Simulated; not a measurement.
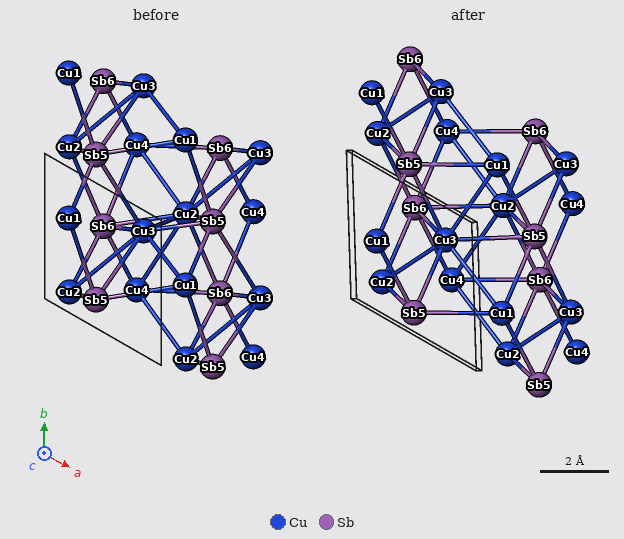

The structure of a crystal of Cu2Sb (a generated structure, set up in P1) (coarse preliminary run) before (left) and after (right) a relaxation, at one scale.

A ball-and-stick model of the cell of the calculation, reduced to other axes, repeated 2 × 2 × 1 with one cell outlined, seen along the c axis. Lengths and directions refer to the drawn axes.

Level of theory: DFT PBE, scalar-relativistic, plane waves, PAW. Settings: plane-wave cutoff 420 eV; k-point mesh 6 × 6 × 6; occupations gaussian; smearing width 0.2 eV; no spin polarisation; cell and atoms relaxed; force threshold 0.025 eV/Å; at most 60 steps.

### What changed between the two?

The run was cut off at its time limit before the relaxation converged, so the last structure is only a point on the way. The energy falls by 420 meV per atom in 5 geometry steps. The largest force component goes from 4.1 to 0.25 eV/Å. Pressure: 14.87 GPa at the start and −1.36 GPa at the end. The largest move relative to the cell is that of Cu1, 0.83 Å along [0 −3 −1]. By element the largest moves are Cu 0.83 Å, Sb 0.58 Å. The volume changes by +2.0 %, with a 4.152 → 4.443 Å (+7.0 %), b 4.298 → 4.397 Å (+2.3 %), c 7.343 → 7.003 Å (−4.6 %), β 106.3° → 106.6°, γ 118.5° → 120.3°. Among the contacts that change: Cu1–Cu4 2.423 → 3.129 Å, Cu1–Cu3 3.499 → 2.886 Å, Cu1–Sb6 2.169 → 2.753 Å, Cu2–Cu3 2.656 → 3.181 Å. Among the angles between lasting bonds that change: Cu1–Cu3–Sb5 105.4° → 133.6°, Sb5–Cu3–Sb5 89.4° → 111.0°, Sb5–Cu3–Sb6 128.5° → 107.3°. The space group stays P1 (No. 1).

The PBE cell relaxation behind this (6 atoms in its input) was stopped at its time limit after 5.5 min of wall time on one thread of Intel Xeon 6975P-C (Granite Rapids), with a peak memory of 0.88 GiB. The command was `dft run input.yaml --threads 1 --pin off --max-ram 2048MiB --backend cpu --events-out ev --progress --plain --runs-dir out`. The host was shared, so the time is rough. The program was a development build.
